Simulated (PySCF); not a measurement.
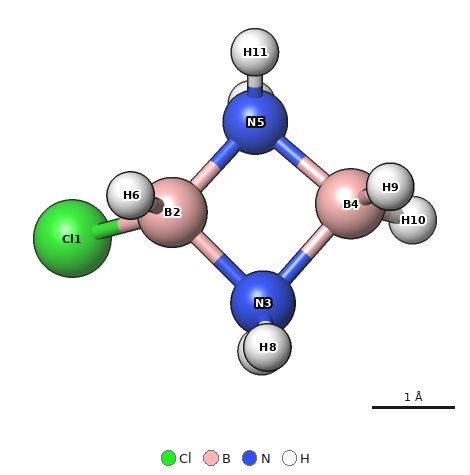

**Figure 1.** The starting structure (ball-and-stick view, seen at a tilt; atoms are numbered from 1 in the order of the input). Bond lengths as drawn: B–Cl 1.86 Å, B–H 1.17 to 1.19 Å, B–N 1.57 to 1.64 Å and H–N 0.98 to 1.03 Å.

**Geometry relaxation, with input and output: B$_{2}$N$_{2}$H$_{7}$Cl**

- system: B$_{2}$N$_{2}$H$_{7}$Cl, SMILES Cl[BH-]1[NH2+][BH2-][NH2+]1
- method: PBE0-D3(BJ)/def2-SVP geometry optimisation, gas phase (PySCF 2.14.0)

## The input
```
{"job": {"xc": "PBE0", "basis": "def2-SVP", "d3": "d3bj", "grid": 1, "shake": 0.01, "kind": "geom"}, "charge": 0, "multiplicity": 1}
Cl     0.288370    -2.406940     0.889450
B     -0.035880    -1.015510    -0.297630
N     -1.121010    -0.010580     0.258760
B      0.007730     1.155790     0.049930
N      1.110500     0.056060    -0.216060
H     -0.255770    -1.389190    -1.392700
H     -1.313710    -0.173750     1.243140
H     -1.955260     0.077200    -0.249050
H     -0.256990     1.769900    -0.913490
H      0.159170     1.795690     1.037650
H      1.682710     0.186790    -1.017900
H      1.729820    -0.073730     0.598860
```

The first line tells a small driver script what to run in PySCF; the rest is the geometry in Å.

Machine: 1 CPU thread, shared host.

Command:
```bash
OMP_NUM_THREADS=1 python <driver script> task.json out
```

## What the program printed
```
step   0  E = -623.15384391  max force = 0.038912
step   1  E = -623.15830696  max force = 0.009457
step   2  E = -623.15849891  max force = 0.002430
step   3  E = -623.15851421  max force = 0.000431
step   4  E = -623.15851811  max force = 0.000272
optimisation converged
```

## Trajectory as extended XYZ (Å, eV, eV/Å), 5 frames, from step=0 to step=4
```
12
Properties=species:S:1:pos:R:3:forces:R:3 step=0 energy=-16956.87980
Cl    0.2884   -2.4069    0.8894   -0.0836   0.1483  -0.1277
B    -0.0359   -1.0155   -0.2976    0.0740   0.0056   0.9497
N    -1.1210   -0.0106    0.2588    2.0009   0.0616   0.9184
B     0.0077    1.1558    0.0499   -0.6980  -1.0376   0.2635
N     1.1105    0.0561   -0.2161    0.2206   0.0342   1.3801
H    -0.2558   -1.3892   -1.3927   -0.1574  -0.1849  -0.7823
H    -1.3137   -0.1737    1.2431   -0.2204  -0.0492   0.0240
H    -1.9553    0.0772   -0.2490   -1.5333   0.1097  -0.8703
H    -0.2570    1.7699   -0.9135   -0.1005   0.5690  -0.9064
H     0.1592    1.7957    1.0376    0.2270   0.3476   0.5719
H     1.6827    0.1868   -1.0179    0.5792   0.0578  -0.9554
H     1.7298   -0.0737    0.5989   -0.3086  -0.0621  -0.4654
12
Properties=species:S:1:pos:R:3:forces:R:3 step=1 energy=-16957.00124
Cl   -0.4989   -2.0404    0.5566    0.0392  -0.1388   0.1228
B    -0.7937   -0.6222   -0.5565    0.0376   0.0153  -0.2765
N    -1.8796    0.3678    0.0154   -0.4863   0.0875  -0.2599
B    -0.7966    1.5291   -0.1643    0.0169   0.1587  -0.0207
N     0.3575    0.4636   -0.4625    0.0815  -0.0282  -0.2171
H    -1.0215   -0.9477   -1.7073    0.0083   0.0631   0.1062
H    -2.1442    0.1689    0.9769    0.0309  -0.0087   0.0900
H    -2.7403    0.4558   -0.5359    0.3826  -0.0564   0.1812
H    -1.0395    2.1938   -1.1573    0.0238  -0.0468   0.0628
H    -0.6058    2.1697    0.8526   -0.0047  -0.0194  -0.0059
H     0.9060    0.6033   -1.3116   -0.1452  -0.0371   0.1308
H     1.0027    0.2967    0.3056    0.0154   0.0107   0.0864
12
Properties=species:S:1:pos:R:3:forces:R:3 step=2 energy=-16957.00647
Cl   -0.4960   -2.0480    0.5582    0.0023  -0.0087   0.0164
B    -0.7941   -0.6233   -0.5603    0.0365   0.0256  -0.0604
N    -1.8815    0.3696    0.0129   -0.1249   0.0071   0.0004
B    -0.7959    1.5322   -0.1635    0.0063   0.0438  -0.0064
N     0.3553    0.4623   -0.4639    0.0326  -0.0464   0.0019
H    -1.0228   -0.9427   -1.7076   -0.0056   0.0095   0.0187
H    -2.1443    0.1705    0.9767    0.0278   0.0046   0.0020
H    -2.7326    0.4547   -0.5381    0.0584  -0.0174   0.0082
H    -1.0351    2.1969   -1.1535    0.0041  -0.0066   0.0105
H    -0.6051    2.1694    0.8548    0.0005  -0.0175   0.0038
H     0.8988    0.6004   -1.3116   -0.0216  -0.0082   0.0002
H     0.9996    0.2965    0.3076   -0.0163   0.0141   0.0046
12
Properties=species:S:1:pos:R:3:forces:R:3 step=3 energy=-16957.00688
Cl   -0.4971   -2.0476    0.5573   -0.0021  -0.0007   0.0004
B    -0.7943   -0.6221   -0.5626    0.0182   0.0172   0.0016
N    -1.8829    0.3704    0.0120   -0.0149   0.0012   0.0222
B    -0.7950    1.5328   -0.1623   -0.0028   0.0090  -0.0064
N     0.3554    0.4610   -0.4640    0.0050  -0.0216   0.0105
H    -1.0245   -0.9398   -1.7089   -0.0038  -0.0004  -0.0048
H    -2.1433    0.1708    0.9763    0.0115   0.0021  -0.0036
H    -2.7314    0.4536   -0.5402   -0.0101  -0.0037  -0.0171
H    -1.0326    2.1994   -1.1506    0.0008   0.0026   0.0004
H    -0.6038    2.1658    0.8580    0.0024  -0.0109   0.0065
H     0.8978    0.5984   -1.3119    0.0005  -0.0006  -0.0096
H     0.9980    0.2958    0.3088   -0.0047   0.0057  -0.0002
12
Properties=species:S:1:pos:R:3:forces:R:3 step=4 energy=-16957.00699
Cl   -0.4993   -2.0478    0.5555   -0.0025   0.0012  -0.0046
B    -0.7946   -0.6209   -0.5641    0.0030   0.0043   0.0138
N    -1.8838    0.3711    0.0112    0.0140   0.0010   0.0078
B    -0.7942    1.5329   -0.1610   -0.0056  -0.0012  -0.0054
N     0.3556    0.4600   -0.4641   -0.0032  -0.0049   0.0043
H    -1.0257   -0.9374   -1.7105   -0.0005  -0.0016  -0.0061
H    -2.1431    0.1707    0.9755   -0.0003   0.0007  -0.0018
H    -2.7316    0.4540   -0.5421   -0.0123  -0.0001  -0.0085
H    -1.0304    2.2022   -1.1476    0.0008   0.0039   0.0005
H    -0.6021    2.1616    0.8618    0.0022  -0.0053   0.0051
H     0.8979    0.5975   -1.3122    0.0028   0.0003  -0.0037
H     0.9973    0.2947    0.3093    0.0016   0.0016  -0.0015
```

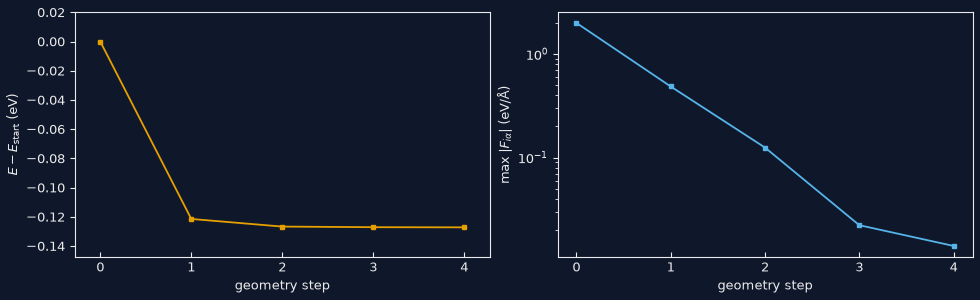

**Figure 2.** Progress of the relaxation, step by step (steps are counted from 0).

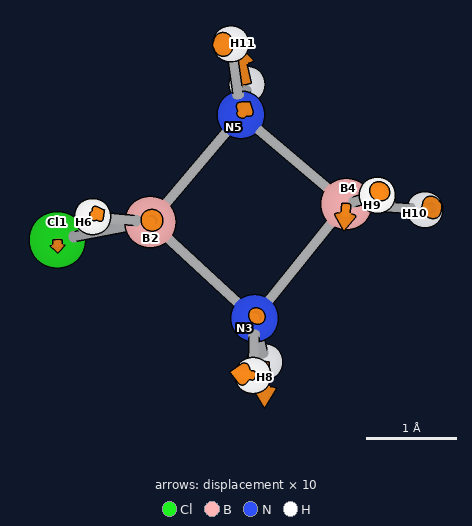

**Figure 3.** The starting structure with the displacements as orange arrows, magnified 10 times (ball-and-stick view, seen at a tilt). The two geometries are laid on each other by the best rigid fit. The largest move after the best rigid fit is that of H7, 0.055 Å. By element the largest moves are H 0.055 Å, B 0.035 Å, N 0.025 Å, Cl 0.016 Å. Among the contacts that change: B4–H9 1.173 → 1.215 Å, N3–H8 0.981 → 1.016 Å, N3–B4 1.636 → 1.602 Å, B2–H6 1.178 → 1.212 Å. Among the angles that change: B4–N3–H7 111.6° → 114.7°, B2–N5–H11 117.9° → 115.3°, H7–N3–H8 110.8° → 108.6°. After 4 geometry steps the energy has fallen by 0.127 eV. Largest force component: 2 eV/Å at the start, 0.014 eV/Å at the end. (Atoms are counted from 1 in the order of the input.)

## Results in brief

```csv
quantity,value
outcome,converged
total energy,−623.158518 hartree
dipole moment,1.22 D
point group,Cs
wall time,21 s
peak memory,0.46 GiB
```

Hardware: one thread of Arm Neoverse V1. The machine was shared with other jobs.
